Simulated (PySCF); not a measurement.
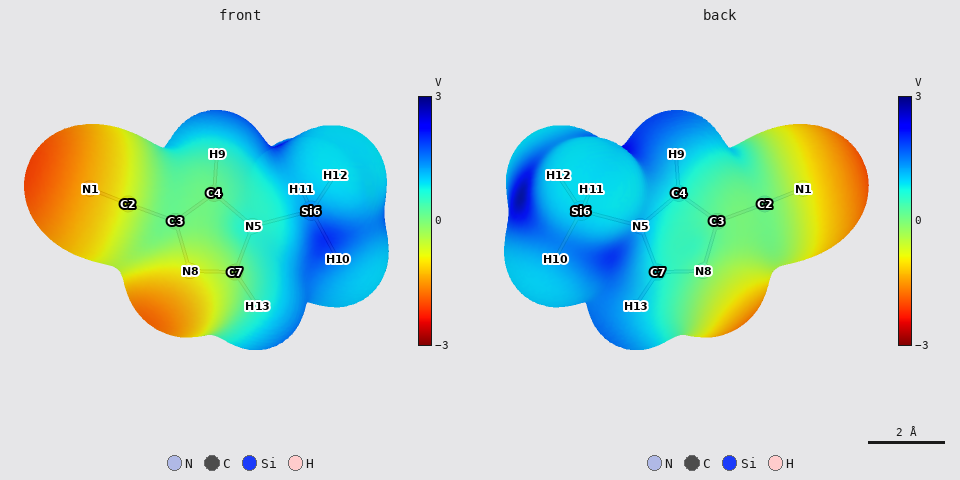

Figure 1: C$_{4}$H$_{5}$N$_{3}$Si (SMILES N#Cc1cn([SiH3])cn1). The molecular electrostatic potential painted on the density surface at 0.002 e/bohr³, seen from the front and from behind; the colour scale runs from red (negative) to blue (positive).

Geometry: GFN2-xTB.

All numbers below come from CAM-B3LYP/def2-SVPD, SCF density, gas phase (PySCF).

The calculation's input:

```
{"job": {"kind": "uv", "xc": "CAM-B3LYP", "basis": "def2-SVPD", "nstates": 8, "ntriplets": 3}, "charge": 0, "multiplicity": 1}
N      4.139272     0.378747     0.292626
C      3.033768     0.102582     0.165851
C      1.669554    -0.199426     0.020369
C      0.601059     0.643142     0.204776
N     -0.527841    -0.081577    -0.047804
Si    -2.187088     0.501752     0.037270
C     -0.078710    -1.331329    -0.373986
N      1.207282    -1.440453    -0.345034
H      0.564246     1.674517     0.489433
H     -2.984342    -0.665519    -0.317217
H     -2.398625     0.953462     1.410114
H     -2.294600     1.592579    -0.928147
H     -0.748363    -2.127991    -0.625979
```

Command:

```sh
OMP_NUM_THREADS=1 python probes_run.py task.json out
```

Where is the surface potential most negative and most positive?

Answer. The most negative region (about −2.0 V, or −46 kcal/mol for a unit charge) lies over N1, the most positive (about +2.5 V, or +58 kcal/mol for a unit charge) over Si6. N1 is a likely acceptor of a hydrogen bond.

How polar is the molecule by this calculation?

Answer. Its dipole moment is 7.89 D.

The TDDFT CAM-B3LYP/def2-SVPD run behind this (13 atoms in its input) took 41 s of wall time on one thread of Intel Xeon Platinum 8488C, with a peak memory of 0.93 GiB. The host was shared, so the time is rough.
